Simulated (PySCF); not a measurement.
# Geometry relaxation, with input and output: CH₅Si (part 1 of 3)

- system: CH₅Si, multiplicity 2, SMILES [CH2][SiH3]
- method: MP2/cc-pVDZ, UHF (PySCF 2.14.0)

The geometry comes from this level: PBE0-D4/def2-TZVP.

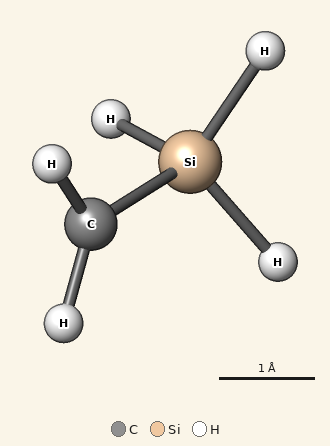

**Figure 1.** The structure as given in the input (ball-and-stick view, seen at a tilt). Bond lengths as drawn: C–H 1.09 Å, C–Si 1.84 Å and H–Si 1.49 Å.

Results in brief

```json
{"quantity": "outcome", "value": "converged"}
{"quantity": "total energy", "value": "−329.891622 hartree"}
{"quantity": "SCF energy", "value": "−329.662263 hartree"}
{"quantity": "correlation energy", "value": "−0.229360 hartree"}
{"quantity": "basis functions", "value": "57"}
{"quantity": "⟨S²⟩", "value": "0.761"}
{"quantity": "hardware", "value": "1 thread of Arm Neoverse V1, 24 GiB of memory available, shared host"}
{"quantity": "wall time", "value": "49 s"}
{"quantity": "peak memory", "value": "0.27 GiB"}
```

The input (job.py)
```python
# [CH2][SiH3]
from pyscf import gto, mp
from pyscf.geomopt.geometric_solver import kernel as optimise

mol = gto.M(
    atom='''
C     -0.172600    -1.103000     0.047400
Si     0.132300     0.709800    -0.029000
H     -1.139000    -1.522200     0.308500
H      0.588300    -1.834800    -0.203800
H     -0.191200     1.256600    -1.379100
H     -0.719700     1.420100     0.961800
H      1.563100     1.005600     0.248500
''',
    verbose=3,
    max_memory=1860,
    basis='cc-pvdz',
    spin=1,
)

myscf = mol.UHF()
myscf.conv_tol = 1e-10
myscf.kernel()
if not myscf.converged:
    myscf = myscf.newton().run(myscf.mo_coeff, myscf.mo_occ)
pt = mp.MP2(myscf, frozen=3).run()
converged, mol_eq = optimise(pt, maxsteps=60, convergence_set='GAU_TIGHT')
print('converged:', converged)
print(mol_eq.tostring())

myscf.reset(mol_eq)
mol = mol_eq
myscf.kernel()
if not myscf.converged:
    myscf = myscf.newton().run(myscf.mo_coeff, myscf.mo_occ)
pt = mp.MP2(myscf, frozen=3).run()
e_final = pt.e_tot
print('E = %.10f Eh' % e_final)
```

Launched with:
```bash
OMP_NUM_THREADS=1 python job.py
```

Output
```
WARN: HOMO -0.139051704682581 >= LUMO -0.139051704682581

converged SCF energy = -329.662052576955  <S^2> = 0.76079327  2S+1 = 2.0107643
E(UMP2) = -329.891221213272  E_corr = -0.229168636317153
E(SCS-UMP2) = -329.901118643854  E_corr = -0.239066066899017

#|     Arguments passed to driver run_optimizer():      |#
convergence_set           GAU_TIGHT
customengine              <pyscf.geomopt.geometric_solver.PySCFEngine object>
maxiter                   60
----------------------------------------------------------
Custom engine selected.
Bonds will be generated from interatomic distances less than 1.20 times sum of covalent radii
21 internal coordinates being used (instead of 21 Cartesians)
Internal coordinate system (atoms numbered from 1):
Distance 1-2
Distance 1-3
Distance 1-4
Distance 2-5
Distance 2-6
Distance 2-7
Angle 2-1-4
Angle 3-1-4
Angle 1-2-5
Angle 1-2-6
Angle 1-2-7
Angle 5-2-6
Angle 5-2-7
Angle 6-2-7
Out-of-Plane 1-2-3-4
Dihedral 3-1-2-5
Dihedral 3-1-2-6
Dihedral 3-1-2-7
Dihedral 4-1-2-5
Dihedral 4-1-2-6
Dihedral 4-1-2-7
Translation-X 1-7
Translation-Y 1-7
Translation-Z 1-7
Rotation-A 1-7
Rotation-B 1-7
Rotation-C 1-7
<class 'geometric.internal.Distance'> : 6
<class 'geometric.internal.Angle'> : 8
<class 'geometric.internal.OutOfPlane'> : 1
<class 'geometric.internal.Dihedral'> : 6
<class 'geometric.internal.TranslationX'> : 1
<class 'geometric.internal.TranslationY'> : 1
<class 'geometric.internal.TranslationZ'> : 1
<class 'geometric.internal.RotationA'> : 1
<class 'geometric.internal.RotationB'> : 1
<class 'geometric.internal.RotationC'> : 1
> ===== Optimization Info: ====
> Job type: Energy minimization
> Maximum number of optimization cycles: 60
> Initial / maximum trust radius (Angstrom): 0.100 / 0.300
> Convergence Criteria:
> Will converge when all 5 criteria are reached:
>  |Delta-E| < 1.00e-06
>  RMS-Grad  < 1.00e-05
>  Max-Grad  < 1.50e-05
>  RMS-Disp  < 4.00e-05
>  Max-Disp  < 6.00e-05
> === End Optimization Info ===

Geometry optimization cycle 1
Cartesian coordinates (Angstrom)
 Atom        New coordinates             dX        dY        dZ
   C  -0.172600  -1.103000   0.047400    0.000000  0.000000  0.000000
  Si   0.132300   0.709800  -0.029000    0.000000  0.000000  0.000000
   H  -1.139000  -1.522200   0.308500    0.000000  0.000000  0.000000
   H   0.588300  -1.834800  -0.203800    0.000000  0.000000  0.000000
   H  -0.191200   1.256600  -1.379100    0.000000  0.000000  0.000000
   H  -0.719700   1.420100   0.961800    0.000000  0.000000  0.000000
   H   1.563100   1.005600   0.248500    0.000000  0.000000  0.000000

WARN: Mole.unit (angstrom) is changed to Bohr

converged SCF energy = -329.662052576956  <S^2> = 0.76079321  2S+1 = 2.0107642
E(UMP2_Scanner) = -329.891221215078  E_corr = -0.229168638121945
E(SCS-UMP2_Scanner) = -329.901118646325  E_corr = -0.239066069369067
--------------- UMP2_Scanner gradients ---------------
         x                y                z
0 C     0.0001895356     0.0025817711    -0.0010383587
1 Si    -0.0013298281    -0.0097281729     0.0012999370
2 H     0.0066247376     0.0028452284    -0.0016274960
3 H    -0.0051747162     0.0050107484     0.0018769148
4 H     0.0000398025    -0.0003357583     0.0003494577
5 H     0.0002955533    -0.0002733968    -0.0005772053
6 H    -0.0006450849    -0.0001004199    -0.0002832495
----------------------------------------------
cycle 1: E = -329.891221215  dE = -329.891  norm(grad) = 0.0147361
Step    0 : Gradient = 5.570e-03/9.904e-03 (rms/max) Energy = -329.8912212151
Hessian Eigenvalues: 2.30000e-02 2.65128e-02 5.00000e-02 ... 2.32132e-01 3.53637e-01 3.53759e-01

Geometry optimization cycle 2
Cartesian coordinates (Angstrom)
 Atom        New coordinates             dX        dY        dZ
   C  -0.174099  -1.115394   0.049631   -0.001499 -0.012394  0.002231
  Si   0.133581   0.721243  -0.031290    0.001281  0.011443 -0.002290
   H  -1.150825  -1.538629   0.311992   -0.011825 -0.016429  0.003492
   H   0.594149  -1.854672  -0.205608    0.005849 -0.019872 -0.001808
   H  -0.189386   1.271110  -1.381794    0.001814  0.014510 -0.002694
   H  -0.718345   1.431653   0.962611    0.001355  0.011553  0.000811
   H   1.566125   1.016789   0.248758    0.003025  0.011189  0.000258
converged SCF energy = -329.662227867127  <S^2> = 0.76130491  2S+1 = 2.0112731
E(UMP2_Scanner) = -329.89161495089  E_corr = -0.229387083762742
E(SCS-UMP2_Scanner) = -329.901607029145  E_corr = -0.239379162017891
--------------- UMP2_Scanner gradients ---------------
         x                y                z
0 C     0.0001050332     0.0011627649    -0.0004011382
1 Si    -0.0000797724    -0.0013065478     0.0005189401
2 H    -0.0004100112    -0.0003352528     0.0002144054
3 H     0.0003222274    -0.0004888531     0.0000007907
4 H    -0.0000249739     0.0003075705    -0.0002432162
5 H    -0.0000822475     0.0003557148    -0.0000055784
6 H     0.0001697444     0.0003046035    -0.0000842034
----------------------------------------------
cycle 2: E = -329.891614951  dE = -0.000393736  norm(grad) = 0.00214298
Step    1 : Displace = 1.533e-02/2.079e-02 (rms/max) Trust = 1.000e-01 (=) Grad = 8.100e-04/1.408e-03 (rms/max) E (change) = -329.8916149509 (-3.937e-04) Quality = 0.976
Hessian Eigenvalues: 2.30000e-02 2.64369e-02 5.00000e-02 ... 2.24445e-01 3.53693e-01 3.74476e-01

Geometry optimization cycle 3
Cartesian coordinates (Angstrom)
 Atom        New coordinates             dX        dY        dZ
   C  -0.173442  -1.115044   0.050577    0.000656  0.000350  0.000946
  Si   0.133574   0.722712  -0.032156   -0.000007  0.001469 -0.000866
   H  -1.150494  -1.536515   0.311747    0.000331  0.002114 -0.000245
   H   0.594184  -1.853550  -0.205812    0.000034  0.001123 -0.000204
   H  -0.189864   1.269944  -1.382496   -0.000478 -0.001166 -0.000702
   H  -0.718638   1.429502   0.963157   -0.000294 -0.002151  0.000546
   H   1.565880   1.015050   0.249283   -0.000244 -0.001739  0.000525
converged SCF energy = -329.662257237524  <S^2> = 0.76129125  2S+1 = 2.0112596
E(UMP2_Scanner) = -329.891621078552  E_corr = -0.229363841028481
E(SCS-UMP2_Scanner) = -329.901611945205  E_corr = -0.239354707681737
--------------- UMP2_Scanner gradients ---------------
         x                y                z
0 C     0.0000354032     0.0001862362    -0.0002425671
1 Si    -0.0000469614    -0.0002430425     0.0001733551
2 H    -0.0000461708    -0.0000243719     0.0000886827
3 H     0.0000469762    -0.0001097224     0.0000643166
4 H     0.0000094784     0.0000581955    -0.0000027240
5 H     0.0000098581     0.0000730489    -0.0000430891
6 H    -0.0000085837     0.0000596561    -0.0000379742
----------------------------------------------
cycle 3: E = -329.891621079  dE = -6.12766e-06  norm(grad) = 0.000480546
Step    2 : Displace = 1.722e-03/2.239e-03 (rms/max) Trust = 1.414e-01 (+) Grad = 1.816e-04/3.079e-04 (rms/max) E (change) = -329.8916210786 (-6.128e-06) Quality = 1.239
Hessian Eigenvalues: 2.29875e-02 2.33151e-02 5.00000e-02 ... 2.24540e-01 3.53649e-01 3.72219e-01

Geometry optimization cycle 4
Cartesian coordinates (Angstrom)
 Atom        New coordinates             dX        dY        dZ
   C  -0.173526  -1.114691   0.051642   -0.000084  0.000353  0.001065
  Si   0.133685   0.723323  -0.032428    0.000110  0.000611 -0.000272
   H  -1.150540  -1.536770   0.311374   -0.000046 -0.000255 -0.000373
   H   0.594118  -1.852373  -0.206276   -0.000065  0.001177 -0.000464
   H  -0.190016   1.269216  -1.383083   -0.000152 -0.000728 -0.000587
   H  -0.718649   1.429035   0.963496   -0.000010 -0.000466  0.000339
   H   1.566128   1.014359   0.249575    0.000247 -0.000691  0.000293
converged SCF energy = -329.662264077004  <S^2> = 0.76128721  2S+1 = 2.0112555
E(UMP2_Scanner) = -329.891621838031  E_corr = -0.229357761027058
E(SCS-UMP2_Scanner) = -329.901612887077  E_corr = -0.239348810073578
--------------- UMP2_Scanner gradients ---------------
         x                y                z
0 C    -0.0000292353    -0.0000321892    -0.0001161257
1 Si     0.0000368696     0.0000681323     0.0000019398
2 H     0.0000376369    -0.0000188092     0.0000354854
3 H    -0.0000389294     0.0000227760     0.0000645287
4 H    -0.0000036669    -0.0000102767     0.0000102967
5 H    -0.0000033329    -0.0000259547     0.0000012833
6 H     0.0000006580    -0.0000036784     0.0000025918
----------------------------------------------
cycle 4: E = -329.891621838  dE = -7.59479e-07  norm(grad) = 0.000177598
Step    3 : Displace = 8.777e-04/1.266e-03 (rms/max) Trust = 2.000e-01 (+) Grad = 6.713e-05/1.240e-04 (rms/max) E (change) = -329.8916218380 (-7.595e-07) Quality = 1.103
Hessian Eigenvalues: 1.51041e-02 2.30096e-02 5.00000e-02 ... 2.26875e-01 3.54839e-01 3.87271e-01

Geometry optimization cycle 5
Cartesian coordinates (Angstrom)
 Atom        New coordinates             dX        dY        dZ
   C  -0.173253  -1.114729   0.052276    0.000274 -0.000038  0.000634
  Si   0.133619   0.723318  -0.032297   -0.000066 -0.000006  0.000131
   H  -1.150676  -1.536434   0.311042   -0.000136  0.000336 -0.000332
   H   0.594206  -1.852278  -0.206791    0.000087  0.000095 -0.000516
   H  -0.190117   1.268703  -1.383146   -0.000101 -0.000513 -0.000062
   H  -0.718649   1.429236   0.963560   -0.000001  0.000200  0.000064
   H   1.566070   1.014284   0.249657   -0.000058 -0.000075  0.000081
converged SCF energy = -329.66226365646  <S^2> = 0.76128632  2S+1 = 2.0112547
E(UMP2_Scanner) = -329.891622027151  E_corr = -0.229358370691645
E(SCS-UMP2_Scanner) = -329.90161289099  E_corr = -0.239349234530298
--------------- UMP2_Scanner gradients ---------------
         x                y                z
0 C    -0.0000230126    -0.0000593784    -0.0000601854
1 Si     0.0000068959     0.0000834735    -0.0000195882
2 H     0.0000212382     0.0000249757     0.0000211733
3 H     0.0000023850     0.0000135253     0.0000314146
4 H    -0.0000010611    -0.0000175734     0.0000085246
5 H    -0.0000022310    -0.0000223488     0.0000116816
6 H    -0.0000042145    -0.0000226738     0.0000069796
----------------------------------------------
cycle 5: E = -329.891622027  dE = -1.8912e-07  norm(grad) = 0.00013921
Step    4 : Displace = 4.409e-04/6.900e-04 (rms/max) Trust = 2.828e-01 (+) Grad = 5.262e-05/8.762e-05 (rms/max) E (change) = -329.8916220272 (-1.891e-07) Quality = 1.427
Hessian Eigenvalues: 7.46858e-03 2.30185e-02 5.00000e-02 ... 2.40866e-01 3.61967e-01 3.79233e-01

Geometry optimization cycle 6
Cartesian coordinates (Angstrom)
 Atom        New coordinates             dX        dY        dZ
   C  -0.173136  -1.114769   0.053122    0.000117 -0.000040  0.000846
  Si   0.133621   0.723220  -0.032017    0.000003 -0.000098  0.000280
   H  -1.150812  -1.536728   0.310592   -0.000136 -0.000295 -0.000450
   H   0.594096  -1.852057  -0.207469   -0.000110  0.000221 -0.000678
   H  -0.190120   1.268143  -1.383086   -0.000003 -0.000560  0.000060
   H  -0.718520   1.429803   0.963471    0.000130  0.000567 -0.000089
   H   1.566069   1.014488   0.249687   -0.000001  0.000204  0.000031
converged SCF energy = -329.662263038363  <S^2> = 0.76128521  2S+1 = 2.0112535
E(UMP2_Scanner) = -329.891622144828  E_corr = -0.229359106464552
E(SCS-UMP2_Scanner) = -329.901612869632  E_corr = -0.239349831268456
--------------- UMP2_Scanner gradients ---------------
         x                y                z
0 C    -0.0000162320    -0.0000296735     0.0000007632
1 Si     0.0000021556     0.0000348387    -0.0000197071
2 H     0.0000053659     0.0000102250    -0.0000001727
3 H     0.0000085084     0.0000113870     0.0000036860
4 H     0.0000002446    -0.0000075288     0.0000059064
5 H     0.0000030053    -0.0000091653     0.0000054949
6 H    -0.0000030478    -0.0000100832     0.0000040293
----------------------------------------------
cycle 6: E = -329.891622145  dE = -1.17677e-07  norm(grad) = 5.86719e-05
Step    5 : Displace = 5.797e-04/8.511e-04 (rms/max) Trust = 3.000e-01 (+) Grad = 2.218e-05/4.008e-05 (rms/max) E (change) = -329.8916221448 (-1.177e-07) Quality = 1.119
Hessian Eigenvalues: 7.19381e-03 2.30618e-02 4.99996e-02 ... 2.38974e-01 3.60763e-01 3.78338e-01

Geometry optimization cycle 7
Cartesian coordinates (Angstrom)
 Atom        New coordinates             dX        dY        dZ
   C  -0.173089  -1.114795   0.053223    0.000046 -0.000026  0.000101
  Si   0.133641   0.723162  -0.031927    0.000019 -0.000058  0.000090
   H  -1.150815  -1.536756   0.310554   -0.000003 -0.000027 -0.000038
   H   0.594018  -1.852136  -0.207609   -0.000078 -0.000079 -0.000140
   H  -0.190103   1.268058  -1.383040    0.000016 -0.000085  0.000046
   H  -0.718530   1.429931   0.963416   -0.000010  0.000128 -0.000055
   H   1.566079   1.014635   0.249683    0.000009  0.000147 -0.000005
converged SCF energy = -329.66226264604  <S^2> = 0.76128517  2S+1 = 2.0112535
E(UMP2_Scanner) = -329.891622159756  E_corr = -0.229359513716786
E(SCS-UMP2_Scanner) = -329.901612855795  E_corr = -0.239350209754933
```
